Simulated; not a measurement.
# Layer-resolved density of states of 2H-ScCl₂ bilayer

The density of states of 2H-ScCl₂ bilayer, projected onto the atoms of each layer (RPBE-D3(BJ), 18 × 18 k-points in the plane). Symbols along the top name the layers, the dashed line is the Fermi level. The brightest or darkest 1 % of values share one colour.

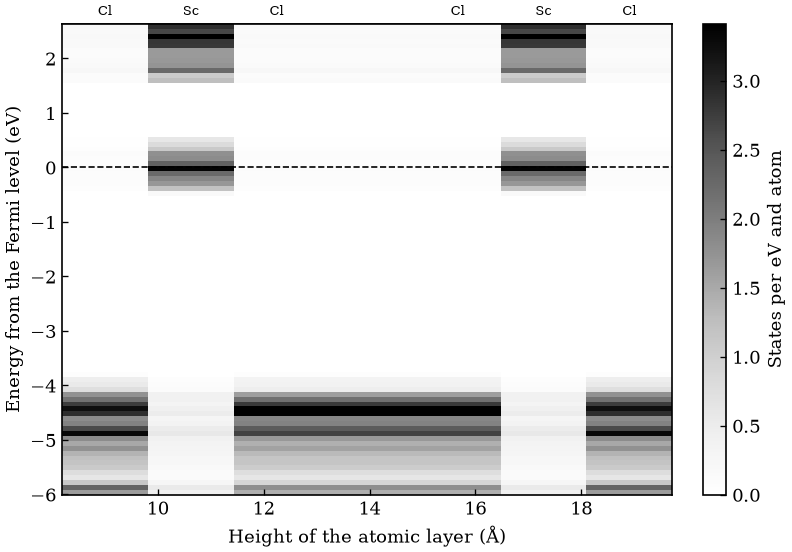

Within 1 eV of the Fermi level the Sc layers at 10.6 and 17.3 Å have the most states, 0.87 per eV and atom, and the Cl layers at 9.0, 12.2, 15.7 and 18.9 Å the fewest, 0.04. Only some of the empty bands were computed, so the map stops below the last of them and may lack states near its top. The sheet is a model: the run doesn't tell whether it can be made.

Cost of the run (SCF, bands and DOS, RPBE-D3(BJ), ScCl2, 6 atoms, k-mesh 18×18×1, cutoff 420 eV): 89 s of wall time on 2 threads of Arm Neoverse N1, shared host.
